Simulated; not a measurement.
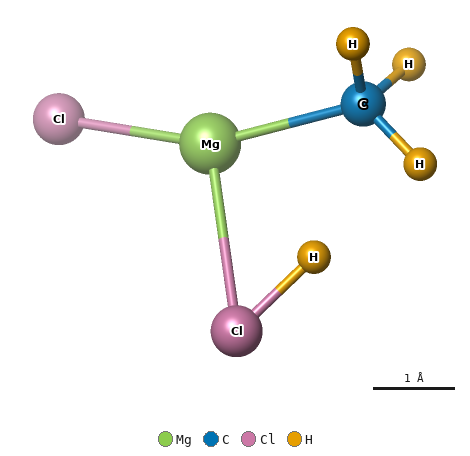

*The input geometry (ball-and-stick view, seen at a tilt). Sticks mark near contacts.*

Run report: CH4Cl2Mg, molecular dynamics (part 1 of 3)

The run: molecular dynamics of CH4Cl2Mg. Method and program: RKS PBE0-D4/def2-SVP.

It belongs to a series of runs on one base structure; here: dynamics from the highest image of the converged band.

### The input
```yaml
crystal:
  periodic: [false, false, false]
  atoms:
    - { symbol: Mg, position_ang: [-0.471367, -0.917769, -0.681651] }
    - { symbol: C, position_ang: [0.676287, 0.062746, 0.809767] }
    - { symbol: Cl, position_ang: [-1.258299, -2.617611, -1.859815] }
    - { symbol: H, position_ang: [-0.461163, 1.353229, -0.319768] }
    - { symbol: Cl, position_ang: [-1.295383, 1.515679, -1.348747] }
    - { symbol: H, position_ang: [1.743897, 0.015245, 0.530632] }
    - { symbol: H, position_ang: [0.503812, 1.110304, 1.129385] }
    - { symbol: H, position_ang: [0.562216, -0.521922, 1.740298] }
basis:
  gaussian: { orbitals: def2-SVP }
hamiltonian:
  xc: pbe0
  dispersion: d4
md:
  timestep: 0.5
  n_steps: 200
  ensemble: nve
  temperature: 100.0
  initial_velocities: maxwell_boltzmann
  seed: 7694
```

Run on 2 threads of Intel Xeon @ 2.50GHz (Skylake/Cascade Lake), 128 GiB of memory available, shared host.

Launch command:
```bash
dft run input.yaml --threads 2 --pin off --max-ram 3072MiB --backend cpu --events-out ev --progress --plain --runs-dir out
```

### Log
```
Engine: dft, x86_64-unknown-linux-gnu
Functional definition: PBE0
  parameter a = 0.25
  parameter kappa = 0.804
  parameter beta = 0.06672455060314922
  exchange = (1 - a)*pbe_x(kappa = kappa, mu = beta*pi^2/3) + a*exact_x
  correlation = pbe_c(beta = beta)
868 factors; integrals over basis functions are off by at most 3.8e-4 eV
mean field evaluation 1: about -31565.4286 eV, gradient 4.7e1 eV
mean field evaluation 2: about -31561.3639 eV, gradient 5.7e1 eV
mean field evaluation 4: about -31571.1698 eV, gradient 2.3e0 eV
mean field evaluation 8: about -31571.2379 eV, gradient 6.7e-2 eV
mean field evaluation 16: about -31571.2379 eV, gradient 4.1e-5 eV
mean field -31571.23791897 eV, -1160.2215937683 hartree, gradient 4.1e-5 eV, S^2 0.000000; 0 other end points of the search recorded, 0 dependent functions left out
the calculation of the forces begins
reference -31571.23795141 eV, -1160.2215949607 hartree; 28, 28 occupied and 60, 60 virtual orbitals, 868 factors
md step     0: t =     0.00 fs  T =   100.0 K  F+E_penalty+E_count = -31571.36314377 eV  E_kin = 0.077556 eV  conserved = -31571.28558777 eV  (25 SCF iters)
these checks for a lower state are left out or cut short: starts, cluster_reference, orbital_swaps, neighbouring_geometries, increment
868 factors; integrals over basis functions are off by at most 3.7e-4 eV
mean field -31571.23632003 eV, -1160.2215350084 hartree, gradient 1.4e-5 eV, S^2 0.000000; 0 other end points of the search recorded, 0 dependent functions left out
the calculation of the forces begins
reference -31571.23635247 eV, -1160.2215362008 hartree; 28, 28 occupied and 60, 60 virtual orbitals, 868 factors
md step     1: t =     0.50 fs  T =    98.0 K  F+E_penalty+E_count = -31571.36152385 eV  E_kin = 0.075968 eV  conserved = -31571.28555611 eV  (23 SCF iters, 9 dispersion substeps)
[... from here on the SCF iterations and repeated set-up lines of each step are left out, up to the last step ...]
md step     2: t =     1.00 fs  T =    91.6 K  F+E_penalty+E_count = -31571.35649471 eV  E_kin = 0.071035 eV  conserved = -31571.28545993 eV  (23 SCF iters, 9 dispersion substeps)
md step     3: t =     1.50 fs  T =    82.8 K  F+E_penalty+E_count = -31571.34957297 eV  E_kin = 0.064243 eV  conserved = -31571.28533046 eV  (23 SCF iters, 9 dispersion substeps)
md step     4: t =     2.00 fs  T =    74.2 K  F+E_penalty+E_count = -31571.34279263 eV  E_kin = 0.057582 eV  conserved = -31571.28521014 eV  (22 SCF iters, 9 dispersion substeps)
md step     5: t =     2.50 fs  T =    68.2 K  F+E_penalty+E_count = -31571.33804191 eV  E_kin = 0.052904 eV  conserved = -31571.28513836 eV  (22 SCF iters, 9 dispersion substeps)
md step     6: t =     3.00 fs  T =    66.2 K  F+E_penalty+E_count = -31571.33644820 eV  E_kin = 0.051311 eV  conserved = -31571.28513746 eV  (22 SCF iters, 9 dispersion substeps)
md step     7: t =     3.50 fs  T =    68.1 K  F+E_penalty+E_count = -31571.33802905 eV  E_kin = 0.052824 eV  conserved = -31571.28520477 eV  (22 SCF iters, 9 dispersion substeps)
md step     8: t =     4.00 fs  T =    72.7 K  F+E_penalty+E_count = -31571.34173056 eV  E_kin = 0.056416 eV  conserved = -31571.28531499 eV  (22 SCF iters, 9 dispersion substeps)
md step     9: t =     4.50 fs  T =    77.9 K  F+E_penalty+E_count = -31571.34582094 eV  E_kin = 0.060391 eV  conserved = -31571.28543037 eV  (23 SCF iters, 9 dispersion substeps)
md step    10: t =     5.00 fs  T =    81.2 K  F+E_penalty+E_count = -31571.34848057 eV  E_kin = 0.062967 eV  conserved = -31571.28551403 eV  (23 SCF iters, 9 dispersion substeps)
md step    11: t =     5.50 fs  T =    81.0 K  F+E_penalty+E_count = -31571.34838445 eV  E_kin = 0.062844 eV  conserved = -31571.28554047 eV  (23 SCF iters, 9 dispersion substeps)
md step    12: t =     6.00 fs  T =    76.9 K  F+E_penalty+E_count = -31571.34510809 eV  E_kin = 0.059606 eV  conserved = -31571.28550162 eV  (23 SCF iters, 9 dispersion substeps)
md step    13: t =     6.50 fs  T =    69.4 K  F+E_penalty+E_count = -31571.33925698 eV  E_kin = 0.053848 eV  conserved = -31571.28540861 eV  (23 SCF iters, 9 dispersion substeps)
md step    14: t =     7.00 fs  T =    60.6 K  F+E_penalty+E_count = -31571.33228866 eV  E_kin = 0.046999 eV  conserved = -31571.28528957 eV  (23 SCF iters, 9 dispersion substeps)
md step    15: t =     7.50 fs  T =    52.7 K  F+E_penalty+E_count = -31571.32606638 eV  E_kin = 0.040884 eV  conserved = -31571.28518270 eV  (23 SCF iters, 9 dispersion substeps)
md step    16: t =     8.00 fs  T =    47.9 K  F+E_penalty+E_count = -31571.32226074 eV  E_kin = 0.037137 eV  conserved = -31571.28512384 eV  (22 SCF iters, 9 dispersion substeps)
md step    17: t =     8.50 fs  T =    47.3 K  F+E_penalty+E_count = -31571.32178970 eV  E_kin = 0.036656 eV  conserved = -31571.28513356 eV  (22 SCF iters, 9 dispersion substeps)
md step    18: t =     9.00 fs  T =    50.7 K  F+E_penalty+E_count = -31571.32450026 eV  E_kin = 0.039292 eV  conserved = -31571.28520854 eV  (22 SCF iters, 9 dispersion substeps)
md step    19: t =     9.50 fs  T =    56.6 K  F+E_penalty+E_count = -31571.32922066 eV  E_kin = 0.043898 eV  conserved = -31571.28532252 eV  (22 SCF iters, 9 dispersion substeps)
md step    20: t =    10.00 fs  T =    62.8 K  F+E_penalty+E_count = -31571.33416705 eV  E_kin = 0.048730 eV  conserved = -31571.28543680 eV  (23 SCF iters, 9 dispersion substeps)
md step    21: t =    10.50 fs  T =    67.1 K  F+E_penalty+E_count = -31571.33754811 eV  E_kin = 0.052034 eV  conserved = -31571.28551399 eV  (23 SCF iters, 9 dispersion substeps)
md step    22: t =    11.00 fs  T =    67.8 K  F+E_penalty+E_count = -31571.33815150 eV  E_kin = 0.052621 eV  conserved = -31571.28553006 eV  (26 SCF iters, 9 dispersion substeps)
md step    23: t =    11.50 fs  T =    64.8 K  F+E_penalty+E_count = -31571.33572320 eV  E_kin = 0.050242 eV  conserved = -31571.28548091 eV  (23 SCF iters, 9 dispersion substeps)
md step    24: t =    12.00 fs  T =    58.9 K  F+E_penalty+E_count = -31571.33103303 eV  E_kin = 0.045650 eV  conserved = -31571.28538310 eV  (23 SCF iters, 9 dispersion substeps)
md step    25: t =    12.50 fs  T =    52.0 K  F+E_penalty+E_count = -31571.32561340 eV  E_kin = 0.040344 eV  conserved = -31571.28526915 eV  (22 SCF iters, 9 dispersion substeps)
md step    26: t =    13.00 fs  T =    46.5 K  F+E_penalty+E_count = -31571.32124780 eV  E_kin = 0.036070 eV  conserved = -31571.28517776 eV  (22 SCF iters, 9 dispersion substeps)
md step    27: t =    13.50 fs  T =    44.1 K  F+E_penalty+E_count = -31571.31936523 eV  E_kin = 0.034224 eV  conserved = -31571.28514078 eV  (22 SCF iters, 9 dispersion substeps)
md step    28: t =    14.00 fs  T =    45.6 K  F+E_penalty+E_count = -31571.32054406 eV  E_kin = 0.035373 eV  conserved = -31571.28517141 eV  (22 SCF iters, 9 dispersion substeps)
md step    29: t =    14.50 fs  T =    50.3 K  F+E_penalty+E_count = -31571.32430707 eV  E_kin = 0.039048 eV  conserved = -31571.28525899 eV  (22 SCF iters, 9 dispersion substeps)
md step    30: t =    15.00 fs  T =    56.6 K  F+E_penalty+E_count = -31571.32928646 eV  E_kin = 0.043913 eV  conserved = -31571.28537329 eV  (22 SCF iters, 9 dispersion substeps)
md step    31: t =    15.50 fs  T =    62.2 K  F+E_penalty+E_count = -31571.33369501 eV  E_kin = 0.048219 eV  conserved = -31571.28547574 eV  (23 SCF iters, 9 dispersion substeps)
md step    32: t =    16.00 fs  T =    65.0 K  F+E_penalty+E_count = -31571.33592975 eV  E_kin = 0.050397 eV  conserved = -31571.28553227 eV  (23 SCF iters, 9 dispersion substeps)
md step    33: t =    16.50 fs  T =    63.9 K  F+E_penalty+E_count = -31571.33510548 eV  E_kin = 0.049582 eV  conserved = -31571.28552389 eV  (23 SCF iters, 9 dispersion substeps)
md step    34: t =    17.00 fs  T =    59.2 K  F+E_penalty+E_count = -31571.33135520 eV  E_kin = 0.045903 eV  conserved = -31571.28545186 eV  (23 SCF iters, 9 dispersion substeps)
md step    35: t =    17.50 fs  T =    52.2 K  F+E_penalty+E_count = -31571.32581113 eV  E_kin = 0.040474 eV  conserved = -31571.28533757 eV  (23 SCF iters, 9 dispersion substeps)
md step    36: t =    18.00 fs  T =    45.2 K  F+E_penalty+E_count = -31571.32026534 eV  E_kin = 0.035048 eV  conserved = -31571.28521740 eV  (22 SCF iters, 9 dispersion substeps)
md step    37: t =    18.50 fs  T =    40.6 K  F+E_penalty+E_count = -31571.31659747 eV  E_kin = 0.031466 eV  conserved = -31571.28513176 eV  (22 SCF iters, 9 dispersion substeps)
md step    38: t =    19.00 fs  T =    40.0 K  F+E_penalty+E_count = -31571.31614426 eV  E_kin = 0.031033 eV  conserved = -31571.28511084 eV  (22 SCF iters, 9 dispersion substeps)
md step    39: t =    19.50 fs  T =    43.9 K  F+E_penalty+E_count = -31571.31923097 eV  E_kin = 0.034068 eV  conserved = -31571.28516283 eV  (22 SCF iters, 9 dispersion substeps)
md step    40: t =    20.00 fs  T =    51.3 K  F+E_penalty+E_count = -31571.32504506 eV  E_kin = 0.039775 eV  conserved = -31571.28527024 eV  (23 SCF iters, 9 dispersion substeps)
md step    41: t =    20.50 fs  T =    60.0 K  F+E_penalty+E_count = -31571.33190630 eV  E_kin = 0.046509 eV  conserved = -31571.28539716 eV  (23 SCF iters, 9 dispersion substeps)
md step    42: t =    21.00 fs  T =    67.5 K  F+E_penalty+E_count = -31571.33782906 eV  E_kin = 0.052327 eV  conserved = -31571.28550193 eV  (23 SCF iters, 9 dispersion substeps)
md step    43: t =    21.50 fs  T =    71.7 K  F+E_penalty+E_count = -31571.34117362 eV  E_kin = 0.055622 eV  conserved = -31571.28555129 eV  (23 SCF iters, 9 dispersion substeps)
md step    44: t =    22.00 fs  T =    71.7 K  F+E_penalty+E_count = -31571.34116874 eV  E_kin = 0.055639 eV  conserved = -31571.28553008 eV  (23 SCF iters, 9 dispersion substeps)
md step    45: t =    22.50 fs  T =    68.0 K  F+E_penalty+E_count = -31571.33815117 eV  E_kin = 0.052706 eV  conserved = -31571.28544509 eV  (23 SCF iters, 9 dispersion substeps)
md step    46: t =    23.00 fs  T =    62.1 K  F+E_penalty+E_count = -31571.33345722 eV  E_kin = 0.048134 eV  conserved = -31571.28532351 eV  (26 SCF iters, 9 dispersion substeps)
md step    47: t =    23.50 fs  T =    56.5 K  F+E_penalty+E_count = -31571.32899392 eV  E_kin = 0.043789 eV  conserved = -31571.28520533 eV  (23 SCF iters, 9 dispersion substeps)
md step    48: t =    24.00 fs  T =    53.5 K  F+E_penalty+E_count = -31571.32661083 eV  E_kin = 0.041480 eV  conserved = -31571.28513092 eV  (23 SCF iters, 9 dispersion substeps)
md step    49: t =    24.50 fs  T =    54.6 K  F+E_penalty+E_count = -31571.32747036 eV  E_kin = 0.042344 eV  conserved = -31571.28512661 eV  (22 SCF iters, 9 dispersion substeps)
md step    50: t =    25.00 fs  T =    59.9 K  F+E_penalty+E_count = -31571.33163929 eV  E_kin = 0.046445 eV  conserved = -31571.28519441 eV  (22 SCF iters, 9 dispersion substeps)
md step    51: t =    25.50 fs  T =    68.0 K  F+E_penalty+E_count = -31571.33805767 eV  E_kin = 0.052746 eV  conserved = -31571.28531132 eV  (23 SCF iters, 9 dispersion substeps)
md step    52: t =    26.00 fs  T =    76.7 K  F+E_penalty+E_count = -31571.34489667 eV  E_kin = 0.059458 eV  conserved = -31571.28543825 eV  (23 SCF iters, 9 dispersion substeps)
md step    53: t =    26.50 fs  T =    83.3 K  F+E_penalty+E_count = -31571.35016764 eV  E_kin = 0.064633 eV  conserved = -31571.28553434 eV  (23 SCF iters, 9 dispersion substeps)
md step    54: t =    27.00 fs  T =    86.1 K  F+E_penalty+E_count = -31571.35236343 eV  E_kin = 0.066794 eV  conserved = -31571.28556983 eV  (23 SCF iters, 9 dispersion substeps)
md step    55: t =    27.50 fs  T =    84.3 K  F+E_penalty+E_count = -31571.35092645 eV  E_kin = 0.065392 eV  conserved = -31571.28553471 eV  (23 SCF iters, 9 dispersion substeps)
md step    56: t =    28.00 fs  T =    78.6 K  F+E_penalty+E_count = -31571.34640849 eV  E_kin = 0.060968 eV  conserved = -31571.28544093 eV  (23 SCF iters, 9 dispersion substeps)
md step    57: t =    28.50 fs  T =    70.9 K  F+E_penalty+E_count = -31571.34028220 eV  E_kin = 0.054963 eV  conserved = -31571.28531909 eV  (23 SCF iters, 9 dispersion substeps)
md step    58: t =    29.00 fs  T =    63.5 K  F+E_penalty+E_count = -31571.33445830 eV  E_kin = 0.049249 eV  conserved = -31571.28520947 eV  (23 SCF iters, 9 dispersion substeps)
md step    59: t =    29.50 fs  T =    58.7 K  F+E_penalty+E_count = -31571.33065456 eV  E_kin = 0.045506 eV  conserved = -31571.28514854 eV  (23 SCF iters, 9 dispersion substeps)
md step    60: t =    30.00 fs  T =    57.6 K  F+E_penalty+E_count = -31571.32982683 eV  E_kin = 0.044671 eV  conserved = -31571.28515570 eV  (22 SCF iters, 9 dispersion substeps)
md step    61: t =    30.50 fs  T =    60.1 K  F+E_penalty+E_count = -31571.33186554 eV  E_kin = 0.046639 eV  conserved = -31571.28522635 eV  (22 SCF iters, 9 dispersion substeps)
md step    62: t =    31.00 fs  T =    64.9 K  F+E_penalty+E_count = -31571.33566554 eV  E_kin = 0.050331 eV  conserved = -31571.28533424 eV  (23 SCF iters, 9 dispersion substeps)
md step    63: t =    31.50 fs  T =    69.7 K  F+E_penalty+E_count = -31571.33953194 eV  E_kin = 0.054090 eV  conserved = -31571.28544226 eV  (23 SCF iters, 9 dispersion substeps)
md step    64: t =    32.00 fs  T =    72.5 K  F+E_penalty+E_count = -31571.34176252 eV  E_kin = 0.056248 eV  conserved = -31571.28551486 eV  (22 SCF iters, 9 dispersion substeps)
md step    65: t =    32.50 fs  T =    71.8 K  F+E_penalty+E_count = -31571.34120705 eV  E_kin = 0.055678 eV  conserved = -31571.28552887 eV  (22 SCF iters, 9 dispersion substeps)
md step    66: t =    33.00 fs  T =    67.2 K  F+E_penalty+E_count = -31571.33763474 eV  E_kin = 0.052155 eV  conserved = -31571.28547945 eV  (22 SCF iters, 9 dispersion substeps)
md step    67: t =    33.50 fs  T =    59.9 K  F+E_penalty+E_count = -31571.33181158 eV  E_kin = 0.046430 eV  conserved = -31571.28538148 eV  (23 SCF iters, 9 dispersion substeps)
md step    68: t =    34.00 fs  T =    51.6 K  F+E_penalty+E_count = -31571.32526513 eV  E_kin = 0.039999 eV  conserved = -31571.28526597 eV  (23 SCF iters, 9 dispersion substeps)
md step    69: t =    34.50 fs  T =    44.6 K  F+E_penalty+E_count = -31571.31979543 eV  E_kin = 0.034624 eV  conserved = -31571.28517150 eV  (26 SCF iters, 9 dispersion substeps)
md step    70: t =    35.00 fs  T =    40.9 K  F+E_penalty+E_count = -31571.31687313 eV  E_kin = 0.031742 eV  conserved = -31571.28513084 eV  (23 SCF iters, 9 dispersion substeps)
md step    71: t =    35.50 fs  T =    41.2 K  F+E_penalty+E_count = -31571.31712960 eV  E_kin = 0.031971 eV  conserved = -31571.28515853 eV  (23 SCF iters, 9 dispersion substeps)
md step    72: t =    36.00 fs  T =    45.0 K  F+E_penalty+E_count = -31571.32013148 eV  E_kin = 0.034887 eV  conserved = -31571.28524477 eV  (23 SCF iters, 9 dispersion substeps)
md step    73: t =    36.50 fs  T =    50.5 K  F+E_penalty+E_count = -31571.32453227 eV  E_kin = 0.039173 eV  conserved = -31571.28535933 eV  (23 SCF iters, 9 dispersion substeps)
md step    74: t =    37.00 fs  T =    55.5 K  F+E_penalty+E_count = -31571.32854092 eV  E_kin = 0.043078 eV  conserved = -31571.28546330 eV  (23 SCF iters, 9 dispersion substeps)
md step    75: t =    37.50 fs  T =    58.0 K  F+E_penalty+E_count = -31571.33052921 eV  E_kin = 0.045007 eV  conserved = -31571.28552263 eV  (23 SCF iters, 9 dispersion substeps)
md step    76: t =    38.00 fs  T =    56.8 K  F+E_penalty+E_count = -31571.32956691 eV  E_kin = 0.044049 eV  conserved = -31571.28551839 eV  (23 SCF iters, 9 dispersion substeps)
md step    77: t =    38.50 fs  T =    51.9 K  F+E_penalty+E_count = -31571.32572140 eV  E_kin = 0.040270 eV  conserved = -31571.28545160 eV  (23 SCF iters, 9 dispersion substeps)
md step    78: t =    39.00 fs  T =    44.7 K  F+E_penalty+E_count = -31571.32004159 eV  E_kin = 0.034699 eV  conserved = -31571.28534291 eV  (23 SCF iters, 9 dispersion substeps)
md step    79: t =    39.50 fs  T =    37.4 K  F+E_penalty+E_count = -31571.31423167 eV  E_kin = 0.029005 eV  conserved = -31571.28522703 eV  (23 SCF iters, 9 dispersion substeps)
md step    80: t =    40.00 fs  T =    32.2 K  F+E_penalty+E_count = -31571.31010524 eV  E_kin = 0.024963 eV  conserved = -31571.28514241 eV  (22 SCF iters, 9 dispersion substeps)
md step    81: t =    40.50 fs  T =    30.8 K  F+E_penalty+E_count = -31571.30898403 eV  E_kin = 0.023866 eV  conserved = -31571.28511829 eV  (22 SCF iters, 9 dispersion substeps)
md step    82: t =    41.00 fs  T =    33.6 K  F+E_penalty+E_count = -31571.31124318 eV  E_kin = 0.026079 eV  conserved = -31571.28516390 eV  (22 SCF iters, 9 dispersion substeps)
md step    83: t =    41.50 fs  T =    39.8 K  F+E_penalty+E_count = -31571.31616897 eV  E_kin = 0.030904 eV  conserved = -31571.28526485 eV  (22 SCF iters, 9 dispersion substeps)
md step    84: t =    42.00 fs  T =    47.4 K  F+E_penalty+E_count = -31571.32218384 eV  E_kin = 0.036795 eV  conserved = -31571.28538842 eV  (22 SCF iters, 9 dispersion substeps)
md step    85: t =    42.50 fs  T =    54.0 K  F+E_penalty+E_count = -31571.32735783 eV  E_kin = 0.041863 eV  conserved = -31571.28549504 eV  (23 SCF iters, 9 dispersion substeps)
md step    86: t =    43.00 fs  T =    57.4 K  F+E_penalty+E_count = -31571.33002922 eV  E_kin = 0.044478 eV  conserved = -31571.28555086 eV  (23 SCF iters, 9 dispersion substeps)
md step    87: t =    43.50 fs  T =    56.5 K  F+E_penalty+E_count = -31571.32933641 eV  E_kin = 0.043799 eV  conserved = -31571.28553774 eV  (23 SCF iters, 9 dispersion substeps)
md step    88: t =    44.00 fs  T =    51.6 K  F+E_penalty+E_count = -31571.32550208 eV  E_kin = 0.040043 eV  conserved = -31571.28545867 eV  (23 SCF iters, 9 dispersion substeps)
md step    89: t =    44.50 fs  T =    44.4 K  F+E_penalty+E_count = -31571.31978174 eV  E_kin = 0.034444 eV  conserved = -31571.28533812 eV  (23 SCF iters, 9 dispersion substeps)
md step    90: t =    45.00 fs  T =    37.2 K  F+E_penalty+E_count = -31571.31407487 eV  E_kin = 0.028859 eV  conserved = -31571.28521581 eV  (22 SCF iters, 9 dispersion substeps)
md step    91: t =    45.50 fs  T =    32.4 K  F+E_penalty+E_count = -31571.31030083 eV  E_kin = 0.025167 eV  conserved = -31571.28513395 eV  (22 SCF iters, 9 dispersion substeps)
md step    92: t =    46.00 fs  T =    31.7 K  F+E_penalty+E_count = -31571.30974147 eV  E_kin = 0.024620 eV  conserved = -31571.28512136 eV  (26 SCF iters, 9 dispersion substeps)
md step    93: t =    46.50 fs  T =    35.3 K  F+E_penalty+E_count = -31571.31259471 eV  E_kin = 0.027413 eV  conserved = -31571.28518170 eV  (22 SCF iters, 9 dispersion substeps)
md step    94: t =    47.00 fs  T =    42.1 K  F+E_penalty+E_count = -31571.31791783 eV  E_kin = 0.032626 eV  conserved = -31571.28529221 eV  (22 SCF iters, 9 dispersion substeps)
md step    95: t =    47.50 fs  T =    49.7 K  F+E_penalty+E_count = -31571.32397966 eV  E_kin = 0.038566 eV  conserved = -31571.28541356 eV  (22 SCF iters, 9 dispersion substeps)
md step    96: t =    48.00 fs  T =    55.9 K  F+E_penalty+E_count = -31571.32887345 eV  E_kin = 0.043368 eV  conserved = -31571.28550497 eV  (23 SCF iters, 9 dispersion substeps)
md step    97: t =    48.50 fs  T =    58.8 K  F+E_penalty+E_count = -31571.33115760 eV  E_kin = 0.045620 eV  conserved = -31571.28553738 eV  (23 SCF iters, 9 dispersion substeps)
md step    98: t =    49.00 fs  T =    57.8 K  F+E_penalty+E_count = -31571.33031504 eV  E_kin = 0.044814 eV  conserved = -31571.28550135 eV  (23 SCF iters, 9 dispersion substeps)
md step    99: t =    49.50 fs  T =    53.5 K  F+E_penalty+E_count = -31571.32690500 eV  E_kin = 0.041496 eV  conserved = -31571.28540872 eV  (23 SCF iters, 9 dispersion substeps)
md step   100: t =    50.00 fs  T =    47.8 K  F+E_penalty+E_count = -31571.32237600 eV  E_kin = 0.037087 eV  conserved = -31571.28528945 eV  (23 SCF iters, 9 dispersion substeps)
md step   101: t =    50.50 fs  T =    43.1 K  F+E_penalty+E_count = -31571.31859296 eV  E_kin = 0.033410 eV  conserved = -31571.28518324 eV  (23 SCF iters, 9 dispersion substeps)
```

Run time: the PBE0-D4/def2-SVP dynamics run behind this (8 atoms in its input) took 8.4 min (wall time) on 2 threads of Intel Xeon Platinum 8259CL (Skylake/Cascade Lake). The machine was shared with other jobs. The program was a development build.
